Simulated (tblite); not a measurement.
## Geometry relaxation of CH9PSi3

System: CH9PSi3.
Method: GFN2-xTB geometry optimisation, gas phase (tblite 0.8.0).

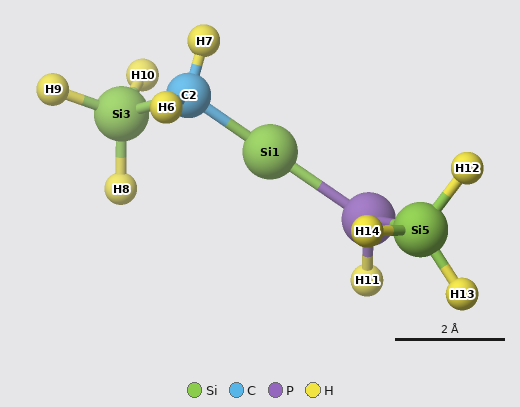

*The starting structure (ball-and-stick view, seen at a tilt; atoms are numbered from 1 in the order of the input).*

## Input file
```
{"job": {"kind": "relax", "xc": "GFN2-xTB", "basis": "xTB"}, "charge": 0, "multiplicity": 1}
Si    -0.299467    -1.038431    -0.198666
C     -1.732164    -2.124117    -0.603688
Si    -1.447844    -3.804216     0.051789
P      1.153198     0.526809     0.311237
Si     0.389024     2.562592     0.294893
H     -2.597003    -1.725554    -0.182648
H     -1.838438    -2.160407    -1.642446
H     -0.828906    -3.726873     1.311766
H     -2.674004    -4.489490     0.121088
H     -0.567122    -4.491770    -0.841274
H      2.047823     0.194114     1.302329
H      0.433093     3.063195    -1.048159
H      1.190614     3.370420     1.125710
H     -0.939655     2.572923     0.750406
```

The first line tells a small driver script what to run in tblite; the rest is the geometry in Å.

Run on 1 CPU thread, shared host.

Launched with:
```bash
OMP_NUM_THREADS=1 python <driver script> task.json out
```

## Log
```
step      E/eV     max force
  0    -388.64675    4.273
  1    -389.16511    3.750
  2    -389.89995    2.562
  3    -390.22936    1.427
  4    -390.34903    0.978
  5    -390.48061    1.033
  6    -390.59200    0.878
  7    -390.66634    0.782
  8    -390.73135    0.809
  9    -390.80313    0.824
 10    -390.88512    0.770
 11    -390.95254    0.946
 12    -390.99140    0.838
 13    -391.02220    0.447
 14    -391.04517    0.386
 15    -391.07190    0.490
 16    -391.09895    0.433
 17    -391.11830    0.495
 18    -391.13259    0.373
 19    -391.14525    0.285
 20    -391.15817    0.344
 21    -391.17278    0.351
 22    -391.18863    0.403
 23    -391.20305    0.285
 24    -391.21488    0.267
 25    -391.22574    0.256
 26    -391.23481    0.233
 27    -391.24128    0.213
 28    -391.24642    0.171
 29    -391.25117    0.186
 30    -391.25655    0.214
 31    -391.26355    0.285
 32    -391.27218    0.299
 33    -391.28213    0.234
 34    -391.29233    0.249
 35    -391.30152    0.234
 36    -391.31119    0.260
 37    -391.32320    0.255
 38    -391.33741    0.359
 39    -391.35263    0.351
 40    -391.36735    0.301
 41    -391.38098    0.269
 42    -391.38975    0.295
 43    -391.39779    0.363
 44    -391.40661    0.281
 45    -391.41670    0.186
 46    -391.42049    0.206
 47    -391.42583    0.155
 48    -391.43104    0.221
 49    -391.43652    0.263
 50    -391.44477    0.261
 51    -391.45394    0.222
 52    -391.46106    0.163
 53    -391.46542    0.243
 54    -391.46940    0.142
 55    -391.47356    0.152
 56    -391.47909    0.206
 57    -391.48595    0.270
 58    -391.49549    0.252
 59    -391.50619    0.228
 60    -391.51783    0.266
 61    -391.52890    0.308
 62    -391.53884    0.308
 63    -391.54389    0.296
 64    -391.54624    0.352
 65    -391.55049    0.193
 66    -391.55422    0.154
 67    -391.55881    0.180
 68    -391.56301    0.145
 69    -391.56598    0.089
 70    -391.56690    0.074
 71    -391.56728    0.044
 72    -391.56769    0.057
 73    -391.56814    0.060
 74    -391.56869    0.078
 75    -391.56953    0.086
 76    -391.57036    0.071
 77    -391.57087    0.045
 78    -391.57112    0.036
 79    -391.57130    0.037
 80    -391.57150    0.036
 81    -391.57172    0.028
 82    -391.57191    0.034
 83    -391.57205    0.026
 84    -391.57217    0.031
 85    -391.57231    0.040
 86    -391.57255    0.050
 87    -391.57296    0.082
 88    -391.57353    0.097
 89    -391.57413    0.077
 90    -391.57462    0.053
 91    -391.57507    0.055
 92    -391.57571    0.085
 93    -391.57690    0.146
 94    -391.57874    0.189
 95    -391.58069    0.178
 96    -391.58236    0.119
 97    -391.58313    0.059
 98    -391.58342    0.063
 99    -391.58375    0.051
100    -391.58416    0.054
101    -391.58446    0.049
102    -391.58483    0.043
103    -391.58525    0.044
104    -391.58560    0.043
105    -391.58583    0.034
106    -391.58599    0.028
107    -391.58615    0.032
108    -391.58635    0.043
109    -391.58659    0.042
110    -391.58684    0.043
111    -391.58709    0.038
112    -391.58738    0.046
113    -391.58779    0.061
114    -391.58839    0.079
115    -391.58905    0.080
116    -391.58964    0.070
117    -391.59011    0.068
118    -391.59066    0.060
119    -391.59114    0.062
120    -391.59191    0.071
121    -391.59283    0.075
122    -391.59402    0.099
123    -391.59443    0.124
124    -391.59604    0.096
125    -391.59691    0.089
126    -391.59953    0.146
127    -391.60057    0.104
128    -391.60203    0.098
129    -391.60391    0.090
130    -391.60454    0.093
131    -391.60532    0.077
132    -391.60645    0.070
133    -391.60702    0.046
134    -391.60763    0.052
135    -391.60802    0.047
136    -391.60841    0.062
137    -391.60882    0.065
138    -391.60931    0.054
139    -391.60974    0.062
140    -391.61003    0.057
141    -391.61029    0.044
142    -391.61047    0.031
143    -391.61062    0.028
144    -391.61074    0.030
145    -391.61085    0.031
146    -391.61094    0.027
147    -391.61102    0.022
148    -391.61108    0.019
149    -391.61112    0.017
150    -391.61115    0.016
151    -391.61121    0.018
152    -391.61129    0.024
153    -391.61140    0.026
154    -391.61155    0.032
155    -391.61171    0.030
156    -391.61189    0.032
157    -391.61201    0.036
158    -391.61217    0.028
159    -391.61229    0.029
160    -391.61249    0.030
161    -391.61269    0.032
162    -391.61302    0.037
163    -391.61333    0.039
164    -391.61359    0.038
165    -391.61377    0.030
166    -391.61392    0.040
167    -391.61402    0.041
168    -391.61424    0.026
169    -391.61437    0.024
170    -391.61449    0.023
171    -391.61465    0.028
172    -391.61488    0.037
173    -391.61507    0.033
174    -391.61526    0.052
175    -391.61545    0.040
176    -391.61581    0.035
177    -391.61597    0.035
178    -391.61614    0.036
179    -391.61630    0.035
180    -391.61653    0.046
181    -391.61682    0.050
182    -391.61716    0.050
183    -391.61753    0.054
184    -391.61796    0.049
185    -391.61820    0.093
186    -391.61861    0.107
187    -391.61906    0.066
188    -391.61949    0.045
189    -391.62031    0.068
190    -391.62083    0.077
191    -391.62178    0.072
192    -391.62243    0.051
193    -391.62304    0.059
194    -391.62348    0.121
195    -391.62450    0.090
196    -391.62540    0.070
197    -391.62614    0.048
198    -391.62665    0.068
199    -391.62739    0.059
200    -391.62838    0.074
201    -391.62838    0.074
202    -391.64084    0.067
203    -391.64748    0.168
204    -391.65376    0.189
205    -391.65751    0.193
206    -391.66268    0.220
207    -391.66470    0.181
208    -391.66720    0.175
209    -391.66104    0.383
210    -391.67007    0.093
211    -391.66978    0.158
212    -391.67147    0.102
213    -391.67186    0.113
214    -391.67306    0.043
215    -391.67326    0.090
216    -391.67366    0.044
217    -391.67391    0.119
218    -391.67436    0.027
219    -391.67421    0.075
220    -391.67467    0.050
221    -391.67480    0.028
222    -391.67491    0.014
223    -391.67496    0.011
224    -391.67498    0.016
225    -391.67500    0.008
```

## Trajectory as extended XYZ (Å, eV, eV/Å), 8 of the 26 frames kept, from step=0 to step=225
```
14
Properties=species:S:1:pos:R:3:forces:R:3 step=0 energy=-388.64675
Si   -0.2995   -1.0384   -0.1987    3.7040  -2.0840  -0.4380
C    -1.7322   -2.1241   -0.6037   -1.0290   1.4720   0.5030
Si   -1.4478   -3.8042    0.0518    0.7970  -0.9890  -0.1970
P     1.1532    0.5268    0.3112   -0.0340   0.7050  -0.6270
Si    0.3890    2.5626    0.2949    0.9040   0.3230   0.1250
H    -2.5970   -1.7256   -0.1826   -2.2720   0.4880   0.4740
H    -1.8384   -2.1604   -1.6424   -0.2960   0.0490  -1.5840
H    -0.8289   -3.7269    1.3118    0.4810   0.0510   1.2740
H    -2.6740   -4.4895    0.1211   -1.2600  -0.6830   0.1120
H    -0.5671   -4.4918   -0.8413    0.3920  -0.3510  -0.4230
H     2.0478    0.1941    1.3023   -0.5630   0.2440   0.2510
H     0.4331    3.0632   -1.0482    0.0050   0.0270  -0.6260
H     1.1906    3.3704    1.1257    0.5810   0.7630   0.7030
H    -0.9397    2.5729    0.7504   -1.4090  -0.0150   0.4510
14
Properties=species:S:1:pos:R:3:forces:R:3 step=36 energy=-391.31119
Si    0.5632   -1.6241   -0.0827   -0.0420  -0.0500  -0.0920
C    -1.2798   -2.0366   -0.4683    0.0250   0.0920   0.0330
Si   -1.5896   -3.8470    0.0518   -0.1080   0.1260   0.0080
P     1.0810    0.5489   -0.2083   -0.0360  -0.2540   0.0440
Si    0.1646    2.5208    0.2671   -0.1120  -0.0650  -0.0710
H    -1.9304   -1.3631    0.0912   -0.0900  -0.0040   0.1010
H    -1.5743   -1.9100   -1.5125    0.2370   0.0270  -0.0130
H    -1.1752   -4.0202    1.4442   -0.0590   0.0250   0.0530
H    -3.0243   -4.1439   -0.0988    0.1310  -0.0520   0.0080
H    -0.7579   -4.7325   -0.7607   -0.0550   0.0020  -0.0810
H     1.7592    0.4266    0.9871    0.0500   0.0970  -0.0840
H     0.0958    3.2321   -1.0034    0.0000   0.0370  -0.1220
H     1.1298    3.1135    1.1765    0.0890   0.1600   0.1530
H    -1.1729    2.5645    0.8692   -0.0280  -0.1410   0.0630
14
Properties=species:S:1:pos:R:3:forces:R:3 step=63 energy=-391.54389
Si    0.6700   -1.4980    0.6603   -0.0980   0.1820  -0.2120
C    -1.0146   -1.8383   -0.2366    0.0820   0.1150   0.0260
Si   -1.6982   -3.5875    0.0295   -0.0820  -0.0230  -0.0120
P     1.2350    0.3788   -0.4719    0.0280  -0.1180  -0.0610
Si   -0.0155    2.0768    0.2274   -0.1150   0.0320   0.1330
H    -1.7377   -1.1075    0.1359   -0.0090  -0.0110   0.0440
H    -0.9345   -1.6413   -1.3117    0.0860  -0.0190   0.1120
H    -1.5805   -3.9577    1.4425    0.0340   0.0140  -0.0250
H    -3.1150   -3.6287   -0.3485   -0.0040  -0.0270  -0.0230
H    -0.9463   -4.5198   -0.8129    0.0110  -0.0210   0.0400
H     2.3550    0.6853    0.2785   -0.0570  -0.0430   0.0620
H    -0.4444    2.8186   -0.9579    0.0600  -0.0140   0.0030
H     0.7354    2.9045    1.1677    0.0700   0.0410  -0.0560
H    -1.2196    1.6441    0.9500   -0.0060  -0.1090  -0.0300
14
Properties=species:S:1:pos:R:3:forces:R:3 step=99 energy=-391.58375
Si    0.5981   -1.4072    0.6491   -0.0130  -0.0010   0.0040
C    -1.1016   -1.7093   -0.2105    0.0470   0.0160   0.0070
Si   -1.6780   -3.5072    0.0038   -0.0100  -0.0330  -0.0250
P     1.3343    0.3461   -0.5550   -0.0130   0.0080  -0.0250
Si   -0.0092    1.9383    0.2291    0.0230   0.0090   0.0080
H    -1.8365   -1.0379    0.2405   -0.0140  -0.0260  -0.0100
H    -1.0577   -1.4458   -1.2708    0.0020  -0.0270   0.0350
H    -1.7413   -3.8080    1.4345   -0.0040   0.0090   0.0150
H    -2.9985   -3.7187   -0.5980    0.0030   0.0160  -0.0130
H    -0.7075   -4.4032   -0.6313   -0.0060   0.0250  -0.0020
H     2.3902    0.6149    0.2968   -0.0160  -0.0150   0.0080
H    -0.6081    2.5840   -0.9360   -0.0250  -0.0100  -0.0030
H     0.7783    2.8859    1.0107    0.0000   0.0150   0.0060
H    -1.0732    1.3973    1.0894    0.0240   0.0130  -0.0040
14
Properties=species:S:1:pos:R:3:forces:R:3 step=126 energy=-391.59953
Si    0.5169   -1.3345    0.7514    0.0570   0.0140  -0.0020
C    -1.1370   -1.6899   -0.1677   -0.0150  -0.0210   0.0430
Si   -1.6787   -3.5095   -0.0557    0.0070  -0.0290  -0.0700
P     1.3291    0.3120   -0.5612   -0.0280   0.0100  -0.0010
Si    0.0354    1.9263    0.2506    0.0350   0.0740   0.0570
H    -1.9145   -1.0769    0.2933   -0.0180   0.0380  -0.0320
H    -1.0805   -1.3864   -1.2156    0.0060   0.0080   0.0140
H    -2.0333   -3.8230    1.3294   -0.0040   0.0170  -0.0110
H    -2.8301   -3.7381   -0.9391    0.0260  -0.0090   0.0510
H    -0.5677   -4.3707   -0.4709   -0.0100   0.0140  -0.0060
H     2.3961    0.6067    0.2673    0.0320  -0.0700   0.0290
H    -0.9116    2.2613   -0.8101   -0.0030   0.0260   0.0240
H     0.8719    3.0668    0.6366   -0.0820  -0.0910  -0.0800
H    -0.7067    1.4850    1.4441   -0.0040   0.0190  -0.0160
14
Properties=species:S:1:pos:R:3:forces:R:3 step=162 energy=-391.61302
Si    0.3079   -1.2665    0.9089    0.0020  -0.0280   0.0130
C    -1.2375   -1.6847   -0.1614    0.0010   0.0360   0.0070
Si   -1.6433   -3.5422   -0.1297    0.0020   0.0060  -0.0140
P     1.3068    0.2427   -0.4338   -0.0110   0.0240   0.0150
Si    0.1007    1.9787    0.2595    0.0210  -0.0060   0.0040
H    -2.0932   -1.1248    0.2230   -0.0020  -0.0280  -0.0050
H    -1.0966   -1.3625   -1.1958   -0.0030   0.0140   0.0010
H    -2.0467   -3.9109    1.2285    0.0060   0.0020  -0.0140
H    -2.7221   -3.8520   -1.0751    0.0140   0.0080   0.0250
H    -0.4403   -4.2910   -0.5020   -0.0100  -0.0080   0.0010
H     2.3541    0.4774    0.4423   -0.0110  -0.0080  -0.0060
H    -1.0735    2.0593   -0.6058   -0.0030  -0.0040  -0.0140
H     0.9241    3.1784    0.1434   -0.0070  -0.0090  -0.0020
H    -0.3510    1.8271    1.6504    0.0010   0.0020  -0.0110
14
Properties=species:S:1:pos:R:3:forces:R:3 step=189 energy=-391.62031
Si    0.1306   -1.2342    1.1496    0.0590   0.0270   0.0210
C    -1.3293   -1.6241   -0.0353   -0.0240   0.0170   0.0040
Si   -1.5646   -3.4985   -0.2489   -0.0420  -0.0090   0.0380
P     1.3533    0.0972   -0.1980   -0.0310  -0.0040   0.0080
Si    0.1378    1.9277    0.1556    0.0350  -0.0200   0.0040
H    -2.2481   -1.2147    0.3910    0.0080  -0.0170  -0.0240
H    -1.1973   -1.1539   -1.0116   -0.0070   0.0140  -0.0130
H    -1.8492   -4.0357    1.0845    0.0040  -0.0430  -0.0330
H    -2.6841   -3.7679   -1.1571    0.0100  -0.0030   0.0090
H    -0.3523   -4.1230   -0.7807    0.0080   0.0310   0.0060
H     2.3008    0.3923    0.7681   -0.0100  -0.0050  -0.0040
H    -1.1181    1.7633   -0.5715   -0.0390  -0.0120  -0.0230
H     0.8740    3.0712   -0.3705    0.0340   0.0210   0.0080
H    -0.1643    2.1294    1.5772   -0.0070   0.0020  -0.0030
14
Properties=species:S:1:pos:R:3:forces:R:3 step=225 energy=-391.67500
Si   -0.1751   -0.9533    1.6563   -0.0010   0.0000  -0.0020
C    -1.6909   -1.4810    0.6028    0.0050   0.0030  -0.0020
Si   -1.4724   -3.2074   -0.1771    0.0020  -0.0020   0.0000
P     1.2310   -0.3631    0.0026    0.0020  -0.0030   0.0000
Si    0.3793    1.6368   -0.4491    0.0020   0.0040  -0.0040
H    -2.5889   -1.4918    1.2231   -0.0060  -0.0010   0.0050
H    -1.8719   -0.7609   -0.1983    0.0020   0.0000  -0.0010
H    -1.2131   -4.1609    0.9071    0.0000   0.0010  -0.0010
H    -2.7107   -3.5753   -0.8709    0.0000   0.0000   0.0000
H    -0.3587   -3.2108   -1.1232   -0.0020   0.0010   0.0010
H     2.1973    0.1112    0.8731   -0.0010  -0.0010   0.0000
H    -0.5770    1.4406   -1.5379    0.0000   0.0000  -0.0010
H     1.4674    2.5204   -0.8545   -0.0020  -0.0020   0.0010
H    -0.3267    2.2244    0.6981   -0.0010   0.0010   0.0030
```

## Summary

| quantity | value |
| --- | --- |
| outcome | converged |
| total energy | −391.6750 eV |
| wall time | 7.3 s |
| peak memory | 0.18 GiB |

Hardware: one thread of Arm Neoverse V2. The machine was shared with other jobs.
